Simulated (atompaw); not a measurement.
Pseudopotential generation for O

System: oxygen (O, Z = 8), core [He], reference valence 2s2 2p4, valence charge 6.
Method: PAW (atompaw) potential, PBE, scalar-relativistic, made with atompaw 4.2.0.5.

### The input
```
O 8
GGA-PBE scalarrelativistic loggrid 1500 logderivrange -4 5 226
2 2 0 0 0 0
2 1 4
0 0 0
c
v
v
1
1.05 0.80 0.70 1.04
y
-0.45
n
y
2.85
n
custom rrkj gramschmidtortho sinc
2 0 vpsmatchnc
1.05
1.05
1.05
1.05
```

The lines that ask for output files, and the closing END, are left off the end of the input.

Command:
```bash
atompaw < O.input > O.log
```

### Log
```
 Completed calculations for O (AE)

 Exchange-correlation type: GGA, Perdew-Burke-Ernzerhof

 Radial integration grid is logarithmic
 r0 =   9.4606701E-04 h =   7.5685361E-03   n =      1500 rmax =   8.0000000E+01

 Scalar relativistic calculation

 AEatom converged in  28 iterations
   nz     =   8.00
   delta  =       2.962202216006E-17

 All Electron Orbital energies:
  n  l      occupancy      energy
  1  0      2.0000000E+00 -3.7829545E+01
  2  0      2.0000000E+00 -1.7611442E+00
  2  1      4.0000000E+00 -6.6373865E-01

 Total energy
   Total                    :     -150.00366852631441

 ---
 Completed calculations for O (SC)

 Exchange-correlation type: GGA, Perdew-Burke-Ernzerhof

 Radial integration grid is logarithmic
 r0 =   9.4606701E-04 h =   7.5685361E-03   n =      1500 rmax =   8.0000000E+01

 Scalar relativistic calculation

 SCatom converged in   1 iterations
   nz     =   8.00
   delta  =       8.520253247151E-18

 Valence Electron Orbital energies:
  n  l      occupancy      energy
   2  0      2.0000000E+00 -1.7611442E+00
   2  1      4.0000000E+00 -6.6373865E-01

 Total energy
   Total                    :     -150.00366852752822
   Valence                  :      -41.15661530367223

 PAW parameters:
       lmax =            1
         rc =    1.0533104667412487
        irc =          928
   rc_shape =   0.80186852290033084
    rc_vloc =   0.69962102656007619
    rc_core =    1.0453614074232205
   Vloc: VPS match (norm-conservation) with l= 2;e=   0.0000E+00
   Projector type: RRKJ pseudization + Gram-Schmidt ortho.
   Sinc^2 compensation charge shape zeroed at   8.0187E-01

 Number of basis functions     4
 No.   n  nodes  l      Energy         Cp coeff         Occ
  1    2    1    0   -0.1761144E+01  0.1000000E+01  0.2000000E+01
  2  999    2    0   -0.4500000E+00  0.9166436E-03  0.0000000E+00
  3    2    0    1   -0.6637386E+00  0.1000000E+01  0.4000000E+01
  4  999    1    1    0.2850000E+01  0.1902545E+00  0.0000000E+00

 Eigenvalues of overlap operator (in the basis of projectors):
    1        1.76783592E-01
    2        4.58798525E-01
    3        1.95510607E+00
    4        4.01162338E+02

 Orbital leakage outside PAW augmentation regions
   orb  is_core?  %out_of_sphere
   1 0    T           0.00
   2 0    F          49.72
   2 1    F          53.37

 Summary of PAW energies
   Total valence energy     :    -41.15672737107187
   Smooth energy            :     41.88579265498166
   One center               :    -83.04252002605354
   Smooth kinetic           :     19.31410440591485
   Vloc energy              :     -3.16012985102862
   Smooth exch-corr         :     -6.53245693730643
   One-center xc            :    -10.01769185311696
```

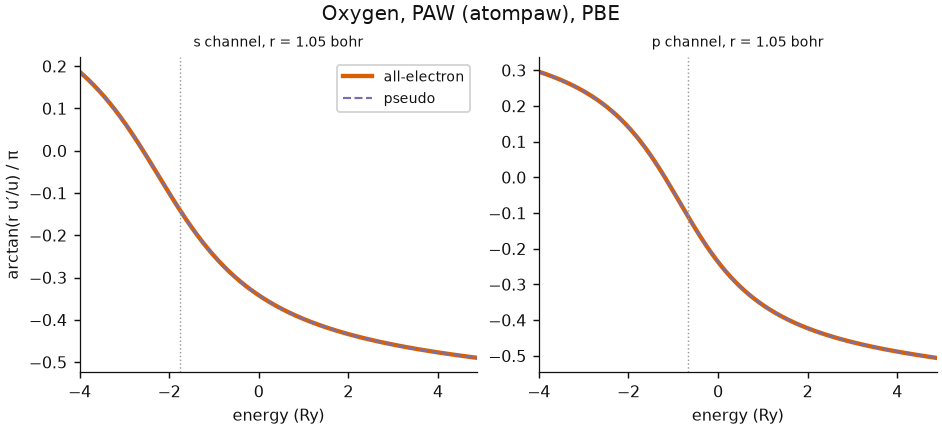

Fig. 1: Unwrapped phase arctan(r u′/u) in units of π against energy, all-electron (solid) and pseudo (dashed); the pseudo phase is matched to the all-electron one at the reference energy. Here u = r R(r). The dotted line marks the reference energy of the channel.

- Ghost states: the plot shows none: the two phases stay within 0.01 rad of each other in all channels drawn. The separate test gives: no ghost state below the valence levels in the s, p, d, f channels.
- Poles, where the radial function vanishes at the test radius: s: all-electron at no energy in the range, pseudo at no energy in the range; p: all-electron at 4.6 Ry, pseudo at 4.6 Ry.

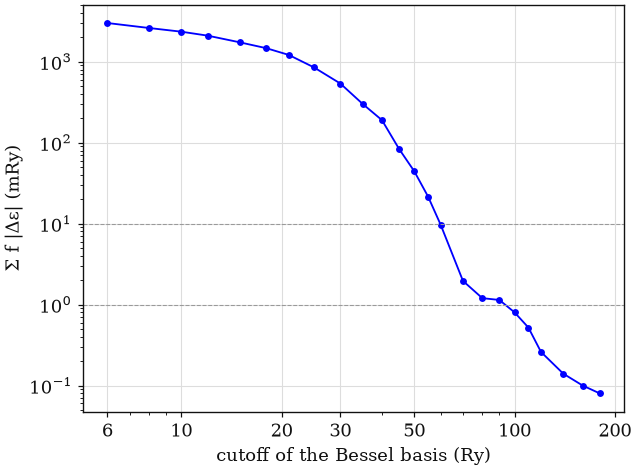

Fig. 2: The pseudo-atom Hamiltonian at the reference potential is diagonalised in spherical Bessel functions (20 bohr box) up to the cutoff. Curve: occupation-weighted sum of the valence levels' distances from their values at 400 Ry.

- Error at 55 Ry: about 22 mRy.
- Cutoffs for 10 and 1 mRy in the occupation-weighted sum of levels: 60 Ry and 100 Ry, on the ladder of cutoffs that was run.

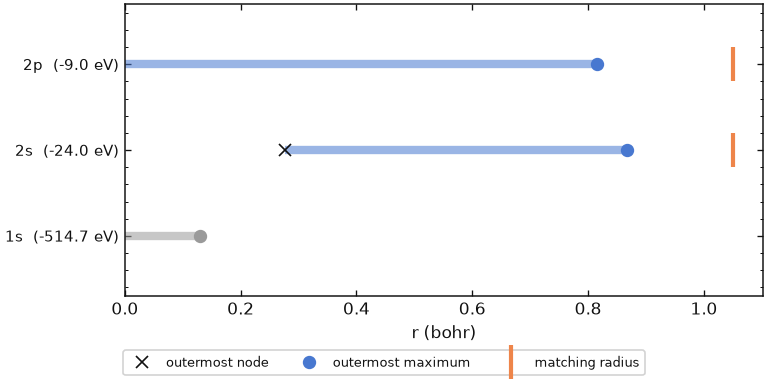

Fig. 3: Outer shells of the all-electron reference atom: each bar runs from the outermost node (or the nucleus) to the outermost maximum of u(r); the tick is the radius chosen for the pseudo-wave. Shells without a tick have no pseudo-wave of their own. Levels, nodes and maxima are from ld1.x, scalar-relativistic.

- Radii against the shells: 2s: 1.05 bohr, outside the maximum; 2p: 1.05 bohr, outside the maximum.

### Summary

- outcome: generated
- cutoffs needed: 60 Ry and 100 Ry (the cutoffs, on a coarse ladder, from which the occupation-weighted sum of valence levels, in a spherical-Bessel basis at the reference potential, stays within 10 and 1 mRy of its value at 400 Ry); ghost states and empty shells don't enter this sum
- ghost test: no ghost state below the valence levels in the s, p, d, f channels (spherical-Bessel basis up to 400 Ry, 20 bohr box)
- lowest eigenvalue of the overlap operator S in a Bessel basis (separate test): 0.44 (s channel)
- overlap eigenvalues printed by atompaw (projector basis): 0.177, 0.459, 1.96, 401
- share of each valence orbital outside the PAW sphere: 2s 50 %, 2p 53 %
- range over which the phases arctan(r u′/u) at the test radius agree within 0.05 rad (a looser test near the poles than one of phase shifts): s: over the whole range computed; p: over the whole range computed
- valence energy, all-electron and PAW: −41.1566 and −41.1567 Ry
- hardware: 1 CPU thread, shared host
- wall time: 1.1 s
